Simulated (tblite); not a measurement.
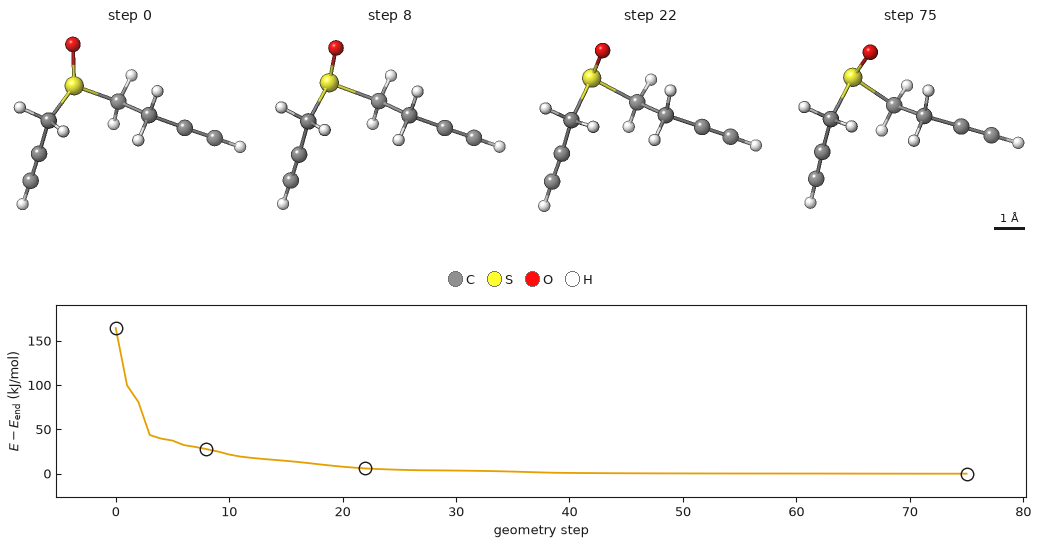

Frames of a relaxation of C7H8OS, marked on the history of the run. The picture is a ball-and-stick view, seen at a tilt.

Method: GFN2-xTB geometry optimisation, gas phase (tblite 0.8.0). 

Describe the path.

The atom that moves furthest after the best rigid fit is the O atom (0.79 Å). By element the largest moves are O 0.79 Å, H 0.50 Å, S 0.31 Å, C 0.21 Å. Near-neighbour distances that change, for instance: C–S 1.760 → 1.884 Å, C–S 1.775 → 1.858 Å, C–C 1.473 → 1.430 Å, C–H 1.119 → 1.091 Å. Bond angles that change, for instance: C–S–C 116.7° → 96.8°, O–S–C 117.1° → 104.0°, C–S–O 116.6° → 105.5°. Groups turn about C–C by about 20°. The energy falls by 164.5 kJ/mol in 75 geometry steps. From step 0 to 8: the S atom moves most (0.31 Å), energy −136.7 kJ/mol. From step 8 to 22: an H atom moves most (0.42 Å), energy −21.8 kJ/mol. From step 22 to 75: an H atom moves most (0.30 Å), energy −5.93 kJ/mol.

| step | E − E(0), kJ/mol |
| --- | --- |
| 0 | 0.00 |
| 1 | -64.72 |
| 2 | -83.55 |
| 3 | -120.83 |
| 4 | -124.86 |
| 5 | -127.07 |
| 6 | -132.13 |
| 7 | -134.21 |
| 8 | -136.73 |
| 9 | -139.39 |
| 10 | -142.82 |
| 13 | -147.85 |
| 17 | -152.51 |
| 20 | -156.60 |
| 24 | -159.63 |
| 27 | -160.58 |
| 31 | -161.11 |
| 34 | -161.78 |
| 37 | -162.87 |
| 41 | -163.70 |
| 44 | -163.94 |
| 48 | -164.12 |
| 51 | -164.19 |
| 54 | -164.26 |
| 58 | -164.29 |
| 61 | -164.31 |
| 65 | -164.37 |
| 68 | -164.41 |
| 72 | -164.45 |
| 75 | -164.45 |

Cost: the GFN2-xTB geometry optimisation behind this (17 atoms in its input) took 0.46 s (wall time) on one thread of Intel Xeon 6975P-C, with a peak memory of 0.18 GiB. The host was shared with other jobs, which can slow a run.
